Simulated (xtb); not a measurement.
# C3H9GeO− (SMILES [CH3][Ge]([CH3])([CH3])[O-]): GFN2-xTB

Aim: a geometry optimisation of C3H9GeO−. 

The calculation is run with xtb 6.7.1.

9 further runs of the same task are left out: 9 set aside as unsound or not needed.

**1. The system as given**

The species is C3H9GeO− (14 atoms), meant as a singlet with charge -1. SMILES: `[CH3][Ge]([CH3])([CH3])[O-]`. The shape comes from GFN2-xTB, which is rough for such elements, and wasn't checked as a minimum. The run starts from this shape.

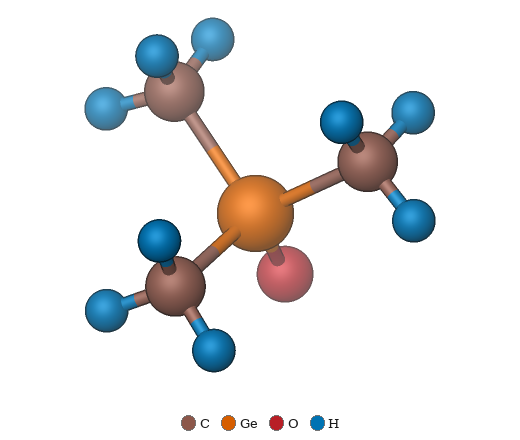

Viewed from a chosen angle; carbon brown, germanium orange, oxygen red, hydrogen blue.

**2. A geometry optimisation at GFN2-xTB**

detailed.inp reads:

```
$chrg -1
$spin 0
$end
```

input.xyz reads:

```xyz
14

C     -1.75006000     0.51261000     0.15777000
Ge     0.19331000     0.59301000    -0.44094000
C      1.18557000     0.42613000     1.32780000
C      0.46129000    -1.25519000    -1.25051000
O      0.60477000     1.85667000    -1.38137000
H     -2.01574000     1.39338000     0.73891000
H     -1.94125000    -0.36300000     0.77296000
H     -2.42148000     0.47313000    -0.69767000
H      1.04067000     1.31285000     1.94166000
H      2.25577000     0.31415000     1.16609000
H      0.84260000    -0.43361000     1.89757000
H      0.16307000    -2.03987000    -0.55997000
H      1.50487000    -1.41890000    -1.51140000
H     -0.12339000    -1.37138000    -2.16090000
```

Started as:

```sh
$ xtb input.xyz -o vtight --gfn 2 --input detailed.inp | tee input.out
```

Output:

```text
* xtb version 6.7.1
[...]
          :  # basis functions                  35          :
[...]
          :  # electrons                        32          :
[...]
          :  Hamiltonian                  GFN2-xTB          :
[...]
          :  net charge                         -1          :
          :  unpaired electrons                  0          :
[...]
   *** convergence criteria satisfied after 11 iterations ***
[...]
   *** GEOMETRY OPTIMIZATION CONVERGED AFTER 2 ITERATIONS ***
[...]
   *** convergence criteria satisfied after 3 iterations ***
[...]
         ::                     SUMMARY                     ::
         :::::::::::::::::::::::::::::::::::::::::::::::::::::
         :: total energy             -17.205452775842 Eh    ::
         :: gradient norm              0.000173629923 Eh/a0 ::
         :: HOMO-LUMO gap              7.472042738453 eV    ::
         ::.................................................::
         :: SCC energy               -17.385100873993 Eh    ::
         :: -> isotropic ES            0.145930001784 Eh    ::
         :: -> anisotropic ES          0.019929833219 Eh    ::
         :: -> anisotropic XC          0.005466839262 Eh    ::
         :: -> dispersion             -0.009198956082 Eh    ::
         :: repulsion energy           0.179648098151 Eh    ::
         :: add. restraining           0.000000000000 Eh    ::
         :: total charge              -1.000000000000 e     ::
         :::::::::::::::::::::::::::::::::::::::::::::::::::::
[...]
        16        2.0000           -0.1772239              -4.8225 (HOMO)
        17                          0.0973686               2.6495 (LUMO)
[...]
     #   Z          covCN         q      C6AA      α(0)
     1   6 C        3.646    -0.150    23.772     7.007
     2  32 Ge       3.400     0.222   174.245    24.055
     3   6 C        3.646    -0.150    23.773     7.007
     4   6 C        3.646    -0.150    23.772     7.007
     5   8 O        0.784    -0.569    25.405     6.756
     6   1 H        0.925    -0.022     3.471     2.914
     7   1 H        0.925    -0.024     3.506     2.928
     8   1 H        0.925    -0.022     3.471     2.913
     9   1 H        0.925    -0.022     3.470     2.913
    10   1 H        0.925    -0.022     3.473     2.914
    11   1 H        0.925    -0.024     3.506     2.928
    12   1 H        0.925    -0.024     3.505     2.928
    13   1 H        0.925    -0.022     3.471     2.913
    14   1 H        0.925    -0.022     3.471     2.913
[...]
     #   Z sym  total        # sym  WBO       # sym  WBO       # sym  WBO
 ---------------------------------------------------------------------------
     1   6 C    3.938 --     7 H    0.994     8 H    0.989     6 H    0.989
                             2 Ge   0.752
     2  32 Ge   4.069 --     5 O    1.767     4 C    0.752     3 C    0.752
                             1 C    0.752
     3   6 C    3.938 --    11 H    0.994     9 H    0.989    10 H    0.989
                             2 Ge   0.752
     4   6 C    3.938 --    12 H    0.994    14 H    0.989    13 H    0.989
                             2 Ge   0.752
     5   8 O    2.041 --     2 Ge   1.767
     6   1 H    1.000 --     1 C    0.989
     7   1 H    0.999 --     1 C    0.994
     8   1 H    1.000 --     1 C    0.989
     9   1 H    1.000 --     3 C    0.989
[...]
molecular dipole:
                 x           y           z       tot (Debye)
 q only:       -0.509      -1.560       1.159
   full:       -0.789      -2.418       1.797       7.916
molecular quadrupole (traceless):
[...]
          | TOTAL ENERGY              -17.205452775842 Eh   |
          | GRADIENT NORM               0.000173629923 Eh/α |
          | HOMO-LUMO GAP               7.472042738453 eV   |
           -------------------------------------------------
[...]
```

Standard error:

```text
normal termination of xtb
```

Run time: 0.079 s. Hardware: 1 thread of Intel Xeon at 2.70GHz, shared host.

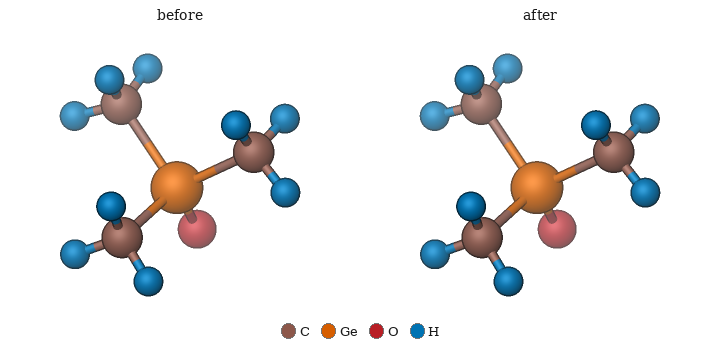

Before and after, at one scale.

After the run. Bond lengths: C1–Ge2 2.035 Å, Ge2–C3 2.035 Å, Ge2–C4 2.035 Å, Ge2–O5 1.628 Å, C1–H6 1.088 Å, C1–H7 1.087 Å, C1–H8 1.088 Å, C3–H9 1.088 Å, C3–H10 1.088 Å, C3–H11 1.087 Å, C4–H12 1.087 Å, C4–H13 1.088 Å, C4–H14 1.088 Å. Some angles: C1–Ge2–C3 101.9°, C1–Ge2–C4 102.0°, C1–Ge2–O5 116.2°, C3–Ge2–C4 101.9°, C3–Ge2–O5 116.2°, C4–Ge2–O5 116.2°, Ge2–C1–H6 111.0°, Ge2–C1–H7 111.5°, Ge2–C1–H8 111.0°, Ge2–C3–H9 111.0°.

**3. Results**

At GFN2-xTB:

| quantity | value |
| --- | --- |
| total energy at the end | -17.20545 Eh |
| HOMO energy | -4.82 eV |
| LUMO energy | 2.65 eV |
| HOMO–LUMO gap | 7.47 eV |
| dispersion energy | -24.15 kJ/mol |
| mean polarisability (D4 model) | 78.1 bohr³ |

At the final geometry: Bond lengths: C1–Ge2 2.035 Å, Ge2–C3 2.035 Å, Ge2–C4 2.035 Å, Ge2–O5 1.628 Å, C1–H6 1.088 Å, C1–H7 1.087 Å, C1–H8 1.088 Å, C3–H9 1.088 Å, C3–H10 1.088 Å, C3–H11 1.087 Å, C4–H12 1.087 Å, C4–H13 1.088 Å, C4–H14 1.088 Å. Some angles: C1–Ge2–C3 101.9°, C1–Ge2–C4 102.0°, C1–Ge2–O5 116.2°, C3–Ge2–C4 101.9°, C3–Ge2–O5 116.2°, C4–Ge2–O5 116.2°, Ge2–C1–H6 111.0°, Ge2–C1–H7 111.5°, Ge2–C1–H8 111.0°, Ge2–C3–H9 111.0°. The optimisation took 2 steps and changed the energy by -0.000 eV.
